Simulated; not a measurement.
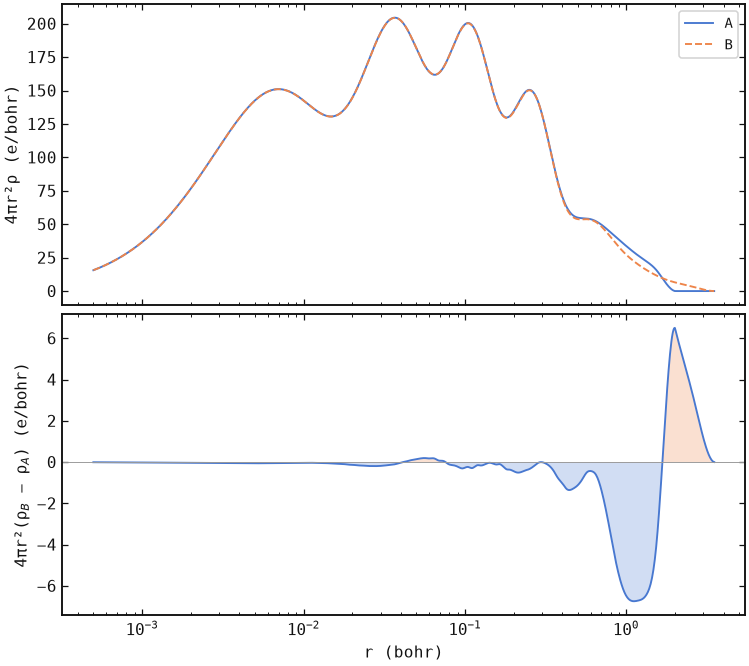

The mendelevium ion Md⁻ in [Rn] 5f14 7s2 was computed in two surroundings: the hard spherical wall at 2 bohr; the hard spherical wall at 3.5 bohr. Method: scalar-relativistic Kohn-Sham, LDA (Slater exchange, VWN5 correlation), spin-polarised, spherical densities, finite nucleus; computed with the in-house radial solver.

The plot shows both radial densities and the radial density of run B less that of run A; on the logarithmic r axis, areas aren't charges.

Question: Assign A and B and describe the change of the density.

Answer: A is the hard spherical wall at 2 bohr; B is the hard spherical wall at 3.5 bohr. B holds 5.3 electrons more than A where the difference is positive (most at r = 2.0 bohr) and 5.3 electrons fewer where it is negative (most at r = 1.1 bohr), with no net change. The tighter surroundings push the outer density inwards. The energy of B less that of A is −650.3 eV.

Time and hardware: of two timed runs behind this, the shorter needed 0.5 s of wall time and the longer 0.55 s, on one thread (processor not recorded).
